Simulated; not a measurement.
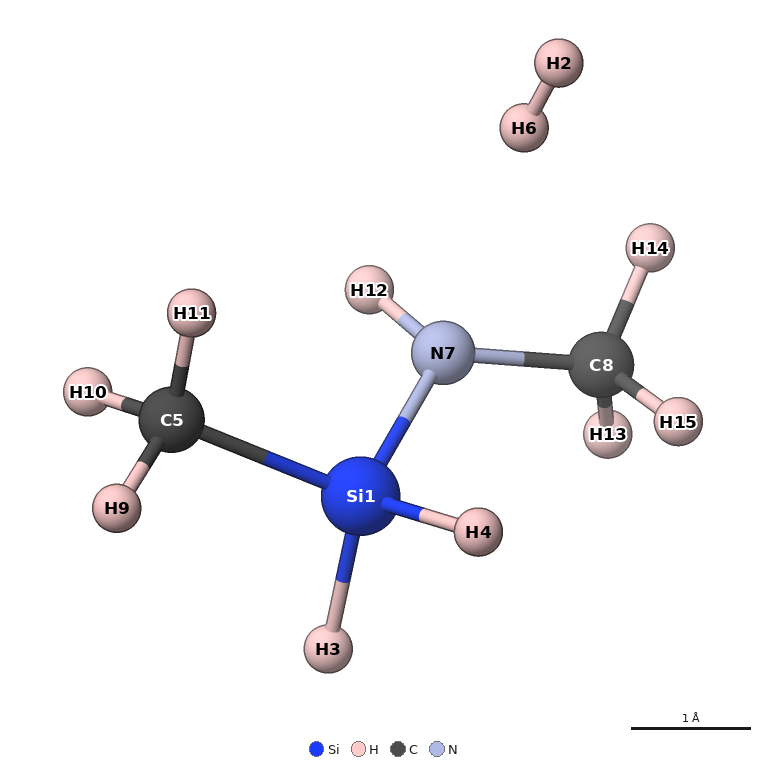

The atoms are numbered. The geometry was computed by an optimisation with PBE0-D4/def2-TZVP.

Question: Describe the coordination of atom 8.

Answer: C8 has 4 neighbours (N7 at 1.45, H13 at 1.10, H14 at 1.09, H15 at 1.09 Å); the arrangement is tetrahedral.

Question: What is the geometry at C5?

Answer: C5 has 4 neighbours (Si1 at 1.86, H9 at 1.09, H10 at 1.09, H11 at 1.09 Å); the arrangement is tetrahedral.

Question: What is the geometry at Si1?

Answer: Si1 has 4 neighbours (H3 at 1.50, H4 at 1.49, C5 at 1.86, N7 at 1.72 Å); the arrangement is tetrahedral.

Question: What is the dihedral angle C5–Si1–N7–C8?

Answer: 171° in size, that is anti.

Time and hardware: the PBE0-D4/def2-TZVP run behind this (15 atoms in its input) took 84 s of wall time on 8 threads of Intel Xeon at 2.5 GHz. The host was shared, and the program was a development build.
